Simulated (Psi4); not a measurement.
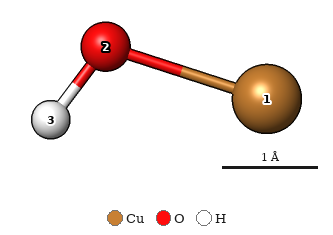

Fig. 1: The structure as given in the input (ball-and-stick view, seen on its broad side; atoms are numbered from 1 in the order of the input). Sticks mark near contacts.

# Geometry relaxation of CuHO (part 1 of 4)

CuHO, computed with wB97X-D/def2-SVPD, RKS (Psi4 1.11).

The geometry comes from this level: PBE0-D4/def2-TZVP.

The input (job.dat):
```
memory 1600 MB

molecule molecule1 {
  Cu    -2.17845738     0.53906327    -1.12807201
  O      0.78021123     0.58169550     0.49138548
  H      1.39824615    -1.12075877     0.63668653
  units bohr
  symmetry c1
}

set {
  basis def2-SVPD
  reference rks
}

opt("wb97x-d")
print_variables()
```

Run as:
```bash
psi4 -n 1 job.dat job.out
```

The program's output:
```
Psi4 1.11 release

gradient() will perform analytic gradient computation.

   => Loading Basis Set <=

    Name: DEF2-SVPD
    Role: ORBITAL
    Keyword: BASIS

   => WB97X-D: Empirical Dispersion <=

    Chai and Head-Gordon Dispersion Correction

        s6 =       1.000000

         ---------------------------------------------------------
                                   SCF
                              RKS Reference
                        1 Threads,   1525 MiB Core
         ---------------------------------------------------------

  ==> Geometry <==

    Molecular point group: c1
    Full point group: Cs

    Geometry (in Bohr), charge = 0, multiplicity = 1:

       Center              X                  Y                   Z               Mass
    ------------   -----------------  -----------------  -----------------  -----------------
         CU          -0.725177908316     0.012457463329    -0.000000000000    62.929597720000
         O            2.647705827755     0.055298048046     0.000000000000    15.994914619570
         H            3.259817218276    -1.655476555608     0.000000000000     1.007825032230

  Running in c1 symmetry.

  Rotational constants: A =     22.02675  B =      0.38584  C =      0.37920 [cm^-1]
  Rotational constants: A = 660345.23256  B =  11567.31516  C =  11368.17796 [MHz]
  Nuclear repulsion =   79.894225229464809

  Charge       = 0
  Multiplicity = 1
  Electrons    = 38
  Nalpha       = 19
  Nbeta        = 19

  ==> Algorithm <==

  SCF Algorithm Type is DF.
  DIIS enabled.
  MOM disabled.
  Fractional occupation disabled.
  Guess Type is SAD.
  Energy threshold   = 1.00e-08
  Density threshold  = 1.00e-08
  Integral threshold = 1.00e-12

  ==> Primary Basis <==

  Basis Set: DEF2-SVPD
    Blend: DEF2-SVPD
    Number of shells: 25
    Number of basis functions: 65
    Number of Cartesian functions: 72
    Spherical Harmonics?: true
    Max angular momentum: 3

  ==> DFT Potential <==

   => LibXC <=

    Version 7.1.2

   => Composite Functional: WB97X-D <=

    wB97X-D Hyb-GGA Exchange-Correlation Functional

    Deriv               =              1
    GGA                 =           TRUE
    Meta                =          FALSE

    Exchange Hybrid     =           TRUE
    MP2 Hybrid          =          FALSE

   => Exchange-Correlation Functionals <=

    1.0000   wB97X-D range-separated functional

   => Exact (HF) Exchange <=

    0.7780            HF,LR [omega = 0.2000]
    0.2220               HF

   => LibXC Density Thresholds  <==

    XC_HYB_GGA_XC_WB97X_D:  1.00E-14

   => Molecular Quadrature <=

    Radial Scheme          =       TREUTLER
    Pruning Scheme         =           NONE
    Nuclear Scheme         =       TREUTLER

    Blocking Scheme        =         OCTREE
    BS radius alpha        =              1
    Pruning alpha          =              1
    Radial Points          =             75
    Spherical Points       =            302
    Total Points           =          65953
    Total Blocks           =            565
    Max Points             =            256
    Max Functions          =             65
    Weights Tolerance      =       1.00E-15

   => Loading Basis Set <=

    Name: (DEF2-SVPD AUX)
    Role: JKFIT
    Keyword: DF_BASIS_SCF

  ==> Integral Setup <==

  DFHelper Memory: AOs need 0.036 GiB; user supplied 1.013 GiB.
  SCF_SUBTYPE=INCORE selected. In-core MEM_DF algorithm will be used.
  Using in-core AOs.

  ==> MemDFJK: Density-Fitted J/K Matrices <==

    J tasked:                   Yes
    K tasked:                   Yes
    wK tasked:                  Yes
    Omega:                2.000E-01
    Memory [MiB]:              1036
    Algorithm:                 Core
    Schwarz Cutoff:           1E-12
    Mask sparsity (%):       0.2367
    Fitting Condition:        1E-10

   => Auxiliary Basis Set <=

  Basis Set: (DEF2-SVPD AUX)
    Blend: DEF2-UNIVERSAL-JKFIT
    Number of shells: 89
    Number of basis functions: 359
    Number of Cartesian functions: 490
    Spherical Harmonics?: true
    Max angular momentum: 6

  Cached 100.0% of DFT collocation blocks in 0.105 [GiB].

  Minimum eigenvalue in the overlap matrix is 2.2848938410E-03.
  Reciprocal condition number of the overlap matrix is 4.6600002999E-04.
    Using symmetric orthogonalization.

  ==> Pre-Iterations <==

  SCF Guess: Superposition of Atomic Densities via on-the-fly atomic UHF (no occupation information).

   -------------------------
    Irrep   Nso     Nmo
   -------------------------
     A         65      65
   -------------------------
    Total      65      65
   -------------------------

  ==> Iterations <==

                           Total Energy        Delta E     RMS |[F,P]|

   @DF-RKS iter SAD: -1712.78488643703281   -1.71278e+03   0.00000e+00
   @DF-RKS iter   1: -1713.98817331514374   -1.20329e+00   3.25855e-02 ADIIS/DIIS
   @DF-RKS iter   2: -1678.35874990395337    3.56294e+01   7.83429e-02 ADIIS/DIIS
   @DF-RKS iter   3: -1715.94602707444778   -3.75873e+01   9.61228e-03 ADIIS/DIIS
   @DF-RKS iter   4: -1716.03290121998748   -8.68741e-02   4.11333e-03 ADIIS/DIIS
   @DF-RKS iter   5: -1716.05894598254804   -2.60448e-02   1.29216e-03 ADIIS/DIIS
   @DF-RKS iter   6: -1716.06109364772010   -2.14767e-03   4.61888e-04 ADIIS/DIIS
   @DF-RKS iter   7: -1716.06141226834529   -3.18621e-04   5.45416e-05 DIIS
   @DF-RKS iter   8: -1716.06144571379673   -3.34455e-05   3.24505e-05 DIIS
   @DF-RKS iter   9: -1716.06146283805288   -1.71243e-05   2.38094e-05 DIIS
   @DF-RKS iter  10: -1716.06146673298599   -3.89493e-06   9.15846e-06 DIIS
   @DF-RKS iter  11: -1716.06146725630447   -5.23318e-07   1.35509e-06 DIIS
   @DF-RKS iter  12: -1716.06146727124519   -1.49407e-08   4.05203e-07 DIIS
   @DF-RKS iter  13: -1716.06146727224109   -9.95897e-10   6.49325e-08 DIIS
   @DF-RKS iter  14: -1716.06146727229680   -5.57066e-11   2.15091e-08 DIIS
   @DF-RKS iter  15: -1716.06146727231203   -1.52340e-11   1.17541e-08 DIIS
   @DF-RKS iter  16: -1716.06146727231544   -3.41061e-12   4.64832e-09 DIIS
  Energy and wave function converged.

  ==> Post-Iterations <==

   Electrons on quadrature grid:
      Ntotal   =   38.0000000737 ; deviation = 7.368e-08

    Orbital Energies [Eh]
    ---------------------

    Doubly Occupied:

       1A   -323.264237     2A    -38.983785     3A    -34.181290
       4A    -34.180306     5A    -34.179735     6A    -19.204776
       7A     -4.403639     8A     -2.896695     9A     -2.888566
      10A     -2.887287    11A     -0.991307    12A     -0.505120
      13A     -0.406990    14A     -0.395851    15A     -0.364975
      16A     -0.364959    17A     -0.357517    18A     -0.317714
      19A     -0.314013

    Virtual:

      20A     -0.027665    21A      0.058006    22A      0.063873
      23A      0.084093    24A      0.125716    25A      0.177105
      26A      0.221587    27A      0.244781    28A      0.247861
      29A      0.271714    30A      0.281660    31A      0.352770
      32A      0.359154    33A      0.407923    34A      0.477120
      35A      0.509800    36A      0.636581    37A      0.655766
      38A      0.676901    39A      0.702542    40A      0.746561
      41A      1.057909    42A      1.163384    43A      1.235373
      44A      1.236794    45A      1.313111    46A      1.400902
      47A      1.465739    48A      1.506426    49A      1.637605
      50A      1.830810    51A      1.892377    52A      2.058753
      53A      2.426283    54A      2.964196    55A      3.064961
      56A      3.183974    57A      3.208456    58A      4.022541
      59A      5.885977    60A      5.886271    61A      5.888859
      62A      5.889946    63A      5.890046    64A      5.899537
      65A      5.926644

    Final Occupation by Irrep:
              A
    DOCC [    19 ]
    NA   [    19 ]
    NB   [    19 ]

  @DF-RKS Final Energy: -1716.06146727231544

   => Energetics <=

    Nuclear Repulsion Energy =             79.8942252294648085
    One-Electron Energy =               -2550.9540589406883555
    Two-Electron Energy =                 811.4381302884451088
    DFT Exchange-Correlation Energy =     -56.4396145580059638
    Empirical Dispersion Energy =          -0.0001492915306993
    VV10 Nonlocal Energy =                  0.0000000000000000
    Total Energy =                      -1716.0614672723154399

Computation Completed

Properties will be evaluated at   0.000000,   0.000000,   0.000000 [a0]

Properties computed using the SCF density matrix

 Multipole Moments:

 ------------------------------------------------------------------------------------
     Multipole            Electronic (a.u.)      Nuclear  (a.u.)        Total (a.u.)
 ------------------------------------------------------------------------------------

 L = 1.  Multiply by 2.5417464519 to convert [e a0] to [Debye]
 Dipole X            :         -5.1913331            3.4113045           -1.7800286
 Dipole Y            :          0.4502311           -0.8518257           -0.4015946
 Dipole Z            :          0.0000000            0.0000000            0.0000000
 Magnitude           :                                                    1.8247685

 ------------------------------------------------------------------------------------

	total time  =          4 seconds =       0.07 minutes

         ------------------------------------------------------------
                                   SCF GRAD
         ------------------------------------------------------------

  ==> Geometry <==

    Molecular point group: c1
    Full point group: Cs

    Geometry (in Bohr), charge = 0, multiplicity = 1:

       Center              X                  Y                   Z               Mass
    ------------   -----------------  -----------------  -----------------  -----------------
         CU          -0.725177908316     0.012457463329    -0.000000000000    62.929597720000
         O            2.647705827755     0.055298048046     0.000000000000    15.994914619570
         H            3.259817218276    -1.655476555608     0.000000000000     1.007825032230

  Nuclear repulsion =   79.894225229464823

  ==> Basis Set <==

  Basis Set: DEF2-SVPD
    Blend: DEF2-SVPD
    Number of shells: 25
    Number of basis functions: 65
    Number of Cartesian functions: 72
    Spherical Harmonics?: true
    Max angular momentum: 3

  ==> DFJKGrad: Density-Fitted SCF Gradients <==

    Gradient:                    1
    J tasked:                  Yes
    K tasked:                  Yes
    wK tasked:                 Yes
    Omega:               2.000E-01
    Integrals threads:           1
    Memory [MiB]:             1144
    Schwarz Cutoff:          1E-12
    Fitting Condition:       1E-10

   => Auxiliary Basis Set <=

  Basis Set: (DEF2-SVPD AUX)
    Blend: DEF2-UNIVERSAL-JKFIT
    Number of shells: 89
    Number of basis functions: 359
    Number of Cartesian functions: 490
    Spherical Harmonics?: true
    Max angular momentum: 6

   => Molecular Quadrature <=

    Radial Scheme          =       TREUTLER
    Pruning Scheme         =           NONE
    Nuclear Scheme         =       TREUTLER

    Blocking Scheme        =         OCTREE
    BS radius alpha        =              1
    Pruning alpha          =              1
    Radial Points          =             75
    Spherical Points       =            302
    Total Points           =          65953
    Total Blocks           =            565
    Max Points             =            256
    Max Functions          =             65
    Weights Tolerance      =       1.00E-15

  -Total Gradient:
     Atom            X                  Y                   Z
    ------   -----------------  -----------------  -----------------
       1        0.002438583710    -0.001078552637    -0.000000000000
       2        0.000199025779     0.001451325426     0.000000000000
       3       -0.002007977982    -0.000378540609     0.000000000000

	total time  =          1 seconds =       0.02 minutes

    			-----------------------------------------

    			 OPTKING 3.0: for geometry optimizations

    			        with contributions from

    			-----------------------------------------

	                            ===> Fragment 1 <==

	 Z (Atomic Numbers)          Masses                          Geom
	      29.000000            62.929598         -0.72517791  0.01245746 -0.00000000
	       8.000000            15.994915          2.64770583  0.05529805  0.00000000
	       1.000000             1.007825          3.25981722 -1.65547656  0.00000000

	 - Coordinate -           - BOHR/RAD -       - ANG/DEG -
	 R(1,2)           =         3.373156           1.784997
	 R(2,3)           =         1.816984           0.961506
	 B(1,2,3)         =         1.901700         108.959396

	        --- Internal Coordinate Step in ANG or DEG, aJ/ANG or AJ/DEG ---
	-------------------------------------------------------------------------------
	           Coordinate      Previous         Force          Change          New
	           ----------      --------        ------          ------        ------
	               R(1,2)       1.78500        0.01812        0.00426       1.78925
	               R(2,3)       0.96151        0.00347        0.00040       0.96191
	             B(1,2,3)     108.95940        0.00030        1.41275     110.37214
	-------------------------------------------------------------------------------

	                                 ==> Convergence Check <==

	Measures of convergence in internal coordinates in au.

	Criteria marked as inactive (o), active & met (*), and active & unmet ( ).

	----------------------------------------------------------------------------------------------~
	   Step    Total Energy     Delta E     Max Force     RMS Force      Max Disp      RMS Disp   ~
	----------------------------------------------------------------------------------------------~
	  Convergence Criteria     1.00e-06 *    3.00e-04 *             o    1.20e-03 *             o~
	----------------------------------------------------------------------------------------------~
	     1   -1716.06146727   -1.72e+03      3.95e-03      2.62e-03 o    2.47e-02      1.50e-02 o  ~
	----------------------------------------------------------------------------------------------

Next Geometry in Ang
	Fragment 1 (Ang)

	   Cu  -0.3921050610   0.0127011758  -0.0000000000
	    O   1.3971162106   0.0234177085   0.0000000000
	    H   1.7373677951  -0.8763046778   0.0000000000

    Structure for next step:
    Molecular point group: c1
    Full point group: Cs

    Geometry (in Bohr), charge = 0, multiplicity = 1:

    CU          -0.727322980888     0.017129556168    -0.000000000000
    O            2.653815200255     0.037380867973     0.000000000000
    H            3.296797508830    -1.662848030946     0.000000000000

gradient() will perform analytic gradient computation.

  ==> Geometry <==

    Molecular point group: c1
    Full point group: Cs

    Geometry (in Bohr), charge = 0, multiplicity = 1:

       Center              X                  Y                   Z               Mass
    ------------   -----------------  -----------------  -----------------  -----------------
         CU          -0.727322980888     0.017129556168    -0.000000000000    62.929597720000
         O            2.653815200255     0.037380867973     0.000000000000    15.994914619570
         H            3.296797508830    -1.662848030946     0.000000000000     1.007825032230

  Running in c1 symmetry.

  Rotational constants: A =     22.43823  B =      0.38335  C =      0.37691 [cm^-1]
  Rotational constants: A = 672681.14889  B =  11492.52036  C =  11299.47285 [MHz]
  Nuclear repulsion =   79.666048456174337

  Charge       = 0
  Multiplicity = 1
  Electrons    = 38
  Nalpha       = 19
  Nbeta        = 19

  ==> Algorithm <==

  SCF Algorithm Type is DF.
  DIIS enabled.
  MOM disabled.
  Fractional occupation disabled.
  Guess Type is READ.
  Energy threshold   = 1.00e-08
  Density threshold  = 1.00e-08
  Integral threshold = 1.00e-12

   => Molecular Quadrature <=

    Radial Scheme          =       TREUTLER
    Pruning Scheme         =           NONE
    Nuclear Scheme         =       TREUTLER

    Blocking Scheme        =         OCTREE
    BS radius alpha        =              1
    Pruning alpha          =              1
    Radial Points          =             75
    Spherical Points       =            302
    Total Points           =          65962
    Total Blocks           =            564
    Max Points             =            256
    Max Functions          =             65
    Weights Tolerance      =       1.00E-15

   => Loading Basis Set <=

    Name: DEF2-SVPD
    Role: ORBITAL
    Keyword: BASIS

  Reading orbitals from file scr/job.molecule1.12860.180.npy, no projection.

  ==> MemDFJK: Density-Fitted J/K Matrices <==

    J tasked:                   Yes
    K tasked:                   Yes
    wK tasked:                  Yes
    Omega:                2.000E-01
    Memory [MiB]:              1037
    Algorithm:                 Core
    Schwarz Cutoff:           1E-12
    Mask sparsity (%):       0.2367
    Fitting Condition:        1E-10

   => Auxiliary Basis Set <=

  Basis Set: (DEF2-SVPD AUX)
    Blend: DEF2-UNIVERSAL-JKFIT
    Number of shells: 89
    Number of basis functions: 359
    Number of Cartesian functions: 490
    Spherical Harmonics?: true
    Max angular momentum: 6

  Cached 100.0% of DFT collocation blocks in 0.105 [GiB].

  Minimum eigenvalue in the overlap matrix is 2.2866623898E-03.
  Reciprocal condition number of the overlap matrix is 4.6714850116E-04.
    Using symmetric orthogonalization.

  ==> Pre-Iterations <==

  SCF Guess: Orbitals guess was supplied from a previous computation.

   -------------------------------------------------------
    Irrep   Nso     Nmo     Nalpha   Nbeta   Ndocc  Nsocc
   -------------------------------------------------------
     A         65      65      19      19      19       0
   -------------------------------------------------------
    Total      65      65      19      19      19       0
   -------------------------------------------------------

  ==> Iterations <==
```

Timing: the Psi4 run behind this (3 atoms in its input) took 23 s of wall time on one thread of AMD EPYC 7R43 (Zen 3). The host was shared with other jobs.
